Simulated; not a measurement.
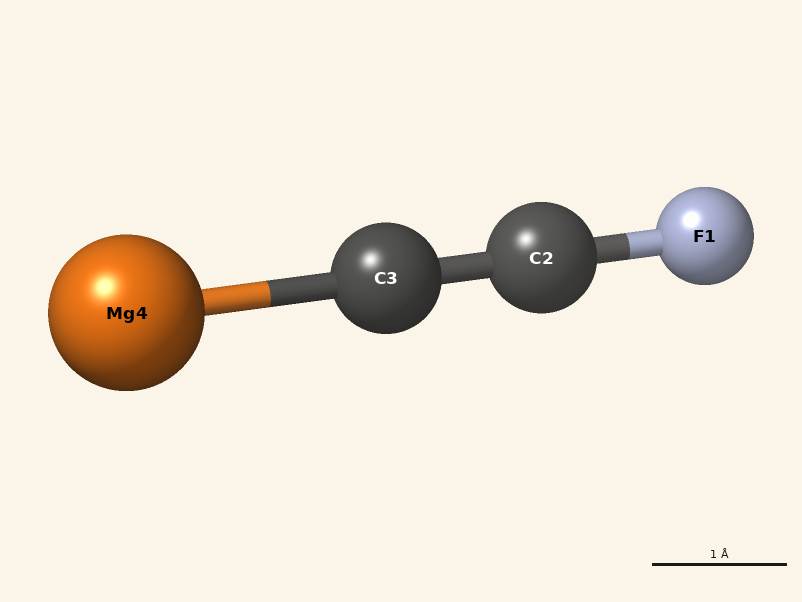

The atoms are numbered. State: neutral, doublet. Computed geometry: PBE0-D4/def2-TZVP optimisation. No frequency run is at hand to confirm it as a minimum.

Give the bond lengths.

| bond | length (Å) |
| --- | --- |
| F1–C2 | 1.276 |
| C2–C3 | 1.215 |
| C3–Mg4 | 2.028 |

Cost: the PBE0-D4/def2-TZVP run behind this (4 atoms in its input) needed 24 s on 2 threads of Arm Neoverse N1. The host was shared, and the program was a development build.
